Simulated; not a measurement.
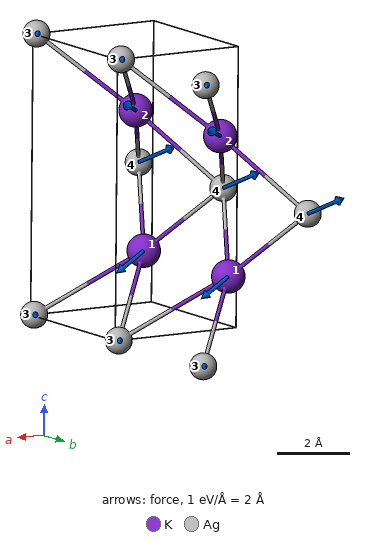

Starting geometry of crystalline KAg (a generated structure, set up in P1) (coarse preliminary run) with the computed forces as blue arrows. The picture is a ball-and-stick view of the cell of the calculation, repeated 1 × 2 × 1 with one cell outlined, seen from a free direction.

Theory: DFT PBE, scalar-relativistic, plane waves, PAW.

Input
```yaml
crystal:
  lattice:
    - [4.1218121947, -0.0511001469, 0.0726907602]
    - [-0.0511001469, 4.0509193066, 0.0284246674]
    - [0.1453815204, 0.0568493348, 8.1279371307]
  atoms:
    - { symbol: K, position: [0.4349910834, 0.5233637704, 0.2504867138] }
    - { symbol: K, position: [0.477542106, 0.4754568872, 0.7473931209] }
    - { symbol: Ag, position: [-0.0237416512, 0.0071782781, 0.0006984219] }
    - { symbol: Ag, position: [0.1112084618, -0.0059989357, 0.5014217434] }
basis:
  ecutwfc: 420
kpoints:
  mp_grid: { grid: [6, 6, 4] }
hamiltonian:
  xc: pbe
scf:
  occupations: { method: gaussian, width: 0.2 }
  lower_state_search: "off"
output:
  forces: true
  stress: true
  eigenvalues: true
relax:
  adjacent_minimum: "off"
  f_tol: 0.025
  max_steps: 60
  cell: { stress_tol: 0.25 }
```

Launched with:
```bash
dft run input.yaml --threads 1 --pin off --max-ram 3072MiB --backend cpu --events-out ev --progress --plain --runs-dir out
```

Is this structure relaxed? If not, where do the atoms go?

Answer. It isn't relaxed: the largest force vector, on Ag4, is 0.65 eV/Å. The atoms end up moving mostly along the starting forces (cosine between the two patterns 0.86). The energy falls by 0.244 eV per cell of the calculation in 3 accepted moves (4 points after the start). Largest force component: 0.63 eV/Å at the start, 0.0067 eV/Å at the end. Pressure: 1.25 GPa at the start and −0.01 GPa at the end. The SCF was repeated once at an unchanged geometry on a basis and grid sized afresh for the cell, which shifted the energy by 0.5 meV per cell of the calculation at most. Ag4 moves most relative to the cell: 0.46 Å along −a. By element the largest moves are Ag 0.46 Å, K 0.28 Å. The volume changes by +3.8 %, with a 4.123 → 4.151 Å (+0.7 %), b 4.051 → 4.141 Å (+2.2 %), c 8.129 → 8.190 Å (+0.7 %), α 89.2° → 89.9°, β 88.0° → 89.9°, γ 91.4° → 90.1°. Some distances before and after: K1–Ag4 4.137 → 3.585 Å, K1–Ag4 (another image) 3.102 → 3.568 Å, K1–Ag4 (another image) 3.977 → 3.579 Å, K1–Ag4 (another image) 3.176 → 3.566 Å. The space group, which depends on the tolerance, stays P1 (No. 1).

Cost: the PBE cell relaxation behind this (4 atoms in its input) took 3.2 min on one thread of Arm Neoverse V1, with a peak memory of 0.54 GiB. The host was shared, and the program was a development build.
